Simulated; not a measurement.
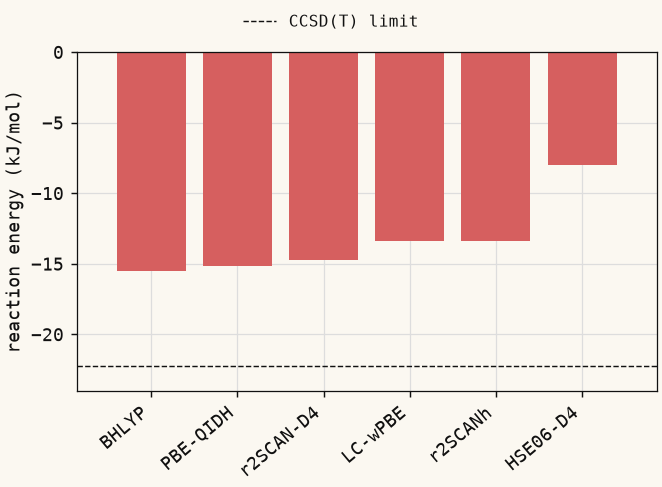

Electronic reaction energy of InBH₂OCl₂ ([OH][InH][B](Cl)Cl) + C₂H₇N (CNC) → C₂H₈InNO (C[N](C)[InH][OH]) + BHCl₂ (ClBCl) (SMILES in brackets) at several levels (functionals in def2-TZVPP unless a basis is named), isolated molecules at PBE0-D4 triple-zeta geometries, minima by their frequencies, no zero-point or thermal terms. The line is frozen-core CCSD(T) at the basis limit (MP2 extrapolated from triple and quadruple zeta, plus CCSD(T) less MP2 in a smaller set). PBE-QIDH holds a correlation term that converges slowly with the basis, so part of the distance to the limit is basis error. No dispersion term is added to BHLYP, PBE-QIDH, LC-wPBE and r2SCANh. Core potentials past Kr.

Which level comes closest to the line (CCSD(T) limit), and which misses most?

Answer. Closest BHLYP (−15.5 kJ/mol), against −22.3 kJ/mol; farthest HSE06-D4 (−8.0 kJ/mol).

What do zero-point energy and temperature add?

Answer. Zero-point change −7.3 kJ/mol; at 298.15 K and 1 bar the CCSD(T) limit plus thermal terms gives an enthalpy of reaction of −29.9 and a free energy of −25.0 kJ/mol (harmonic PBE0-D4 modes, ideal gas).

Caveats: outer-core shells are correlated without core-valence functions, which makes the correlated values less sure; spin-orbit coupling is left out, and with In it can shift these values; one conformer of each flexible molecule.
